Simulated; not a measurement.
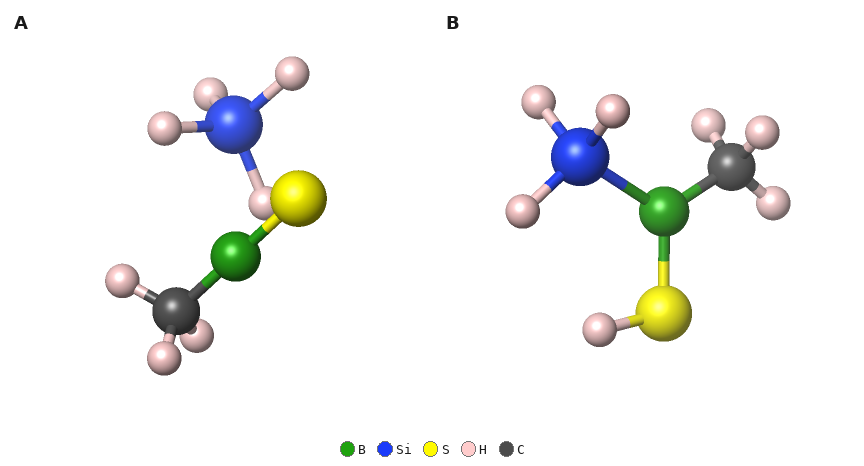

2 stationary structures of one formula. Geometries: PBE0-D4/def2-TZVP. Electronic energies: PBE-D4/def2-TZVPP, without zero-point energy. Each is one conformer, not always the lowest.

Question: Which structure is the most stable?

Answer: B is lowest (a minimum); A lies 33.0 kJ/mol above it (a minimum).

Give E(B) − E(A) in kJ/mol at these levels too: SPW92 (LDA)/def2-SVP; ωB97M-V/def2-TZVPP; r2SCAN-D4/def2-TZVPP; RHF/STO-3G; RHF-MP2 (frozen core)/def2-QZVPP; SPW92 (LDA)/def2-TZVPP; ωB97M-V/def2-SVP; PBE-QIDH (frozen core)/def2-TZVPP.

| level | E(B) − E(A) (kJ/mol) |
| --- | --- |
| SPW92 (LDA)/def2-SVP | −54.1 |
| ωB97M-V/def2-TZVPP | −18.6 |
| r2SCAN-D4/def2-TZVPP | −25.7 |
| RHF/STO-3G | −102.1 |
| RHF-MP2 (frozen core)/def2-QZVPP | −12.0 |
| SPW92 (LDA)/def2-TZVPP | −55.3 |
| ωB97M-V/def2-SVP | −19.5 |
| PBE-QIDH (frozen core)/def2-TZVPP | −31.0 |

Timing: 18 timed runs behind this (inputs of 11 atoms) took 0.1 to 11 s of wall time each (median 1.6 s), on 4 threads of AMD EPYC 9R45. The hosts were shared, so the times are rough. The program was a development build.
